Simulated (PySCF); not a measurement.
C4H10OSi2

| atom | x (Å) | y (Å) | z (Å) |
| --- | --- | --- | --- |
| O | 3.8121 | -0.5363 | -0.3516 |
| C | 2.6489 | -0.2551 | -0.3824 |
| C | 1.5913 | -0.7917 | 0.5463 |
| C | 1.0636 | 0.3678 | 1.3406 |
| C | 0.0137 | 1.1040 | 0.9995 |
| Si | -1.1357 | 0.8632 | -0.4763 |
| Si | -2.8201 | -0.6407 | 0.0330 |
| H | 2.2485 | 0.4817 | -1.1058 |
| H | 0.7947 | -1.2325 | -0.0550 |
| H | 2.0292 | -1.5456 | 1.2018 |
| H | 1.6488 | 0.6087 | 2.2207 |
| H | -0.2440 | 1.9246 | 1.6586 |
| H | -1.6386 | 2.2073 | -0.7931 |
| H | -0.3544 | 0.4562 | -1.6558 |
| H | -3.7586 | -0.7899 | -1.0817 |
| H | -2.2986 | -1.9788 | 0.3319 |
| H | -3.6076 | -0.2309 | 1.1982 |

Geometry: GFN2-xTB.

The calculation used B3LYP/def2-SVPD, SCF density, gas phase in PySCF.

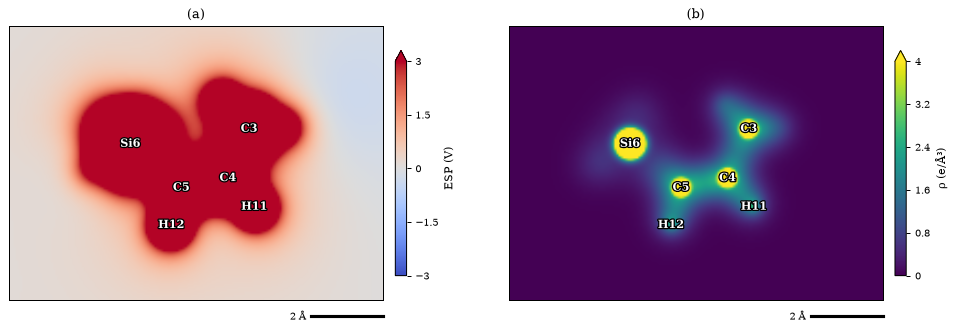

Figure 1. (a) electrostatic potential; (b) electron density on the plane of atoms C4, C5 and Si6.

> Read the bonding off the picture.

The section cuts through C, Si and H sites. C–C (1.33 Å): ρ is about 2.3 e/Å³ halfway. C–Si (1.89 Å): the density is about 0.93 e/Å³ at the midpoint. C–H (1.08 Å): the density is about 2 e/Å³ at the midpoint. C–C (1.50 Å): ρ at the midpoint is about 1.7 e/Å³. In this plane, outside the dense part of the molecule, the potential is most negative (−0.3 V) near H10, which lies off the plane.

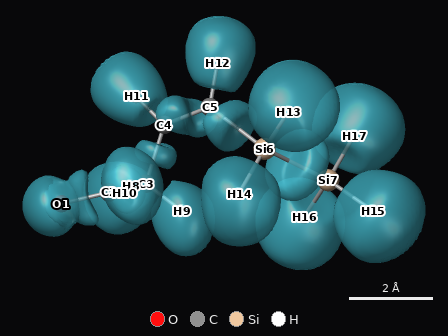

Figure 2. Isosurface of the ELF at 0.75 (cyan), seen at a tilt. Only the valence region is drawn (cores and ρ < 0.01 e/Å³ removed).

> Describe the localisation domains.

At this value the surface marks out three regions between bonded C–C atoms (shared pairs), one region between bonded C–Si atoms (shared pairs), one region between bonded Si–Si atoms (shared pairs), ten regions around hydrogen nuclei and one region on O in which the atom's valence shell and bonds are merged.


C–O (1.20 Å): the ELF peaks at about 0.85 between the atoms: a multiple bond. C–C (1.33 Å): the ELF peaks at about 0.95 between the atoms (a short, multiple covalent bond).

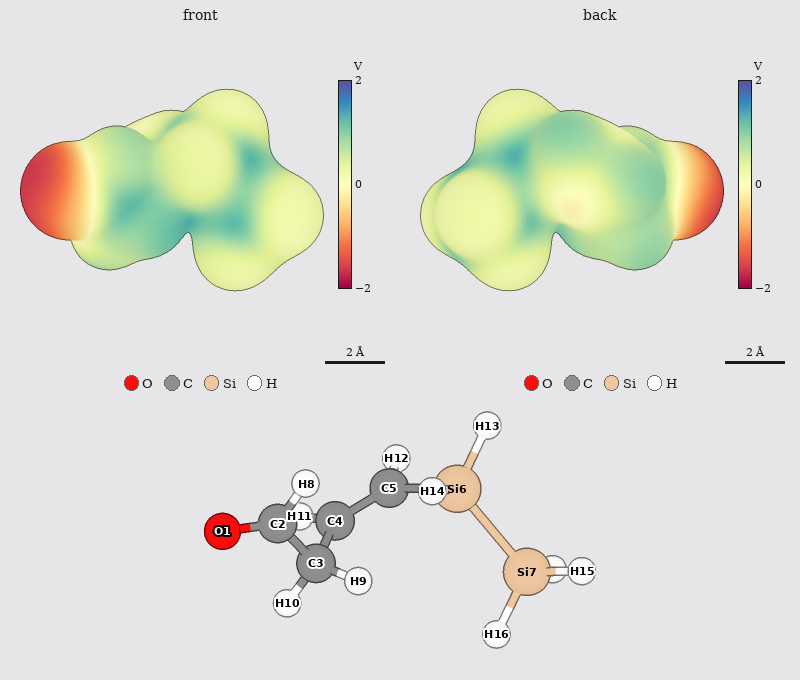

Figure 3. The electrostatic potential painted on the density surface at 0.002 e/bohr³, seen from the front and from behind; red is negative and blue positive. The bare structure is drawn below in the same view.

> Which sites attract a positive test charge, and which a negative one?

A positive charge is drawn to the negative regions and a negative charge to the positive ones. The most negative region (about −1.6 V) lies over O1, the most positive (about +1.3 V) over C2, Si6, Si7 and H9. O1 is a likely acceptor of a hydrogen bond.

> What dipole moment does the calculation give?

Its dipole moment is 2.63 D.

The TDDFT B3LYP/def2-SVPD run behind this (17 atoms in its input) took 1.7 min (wall time) on one thread of Arm Neoverse N1, with a peak memory of 0.89 GiB. The host was shared with other jobs.
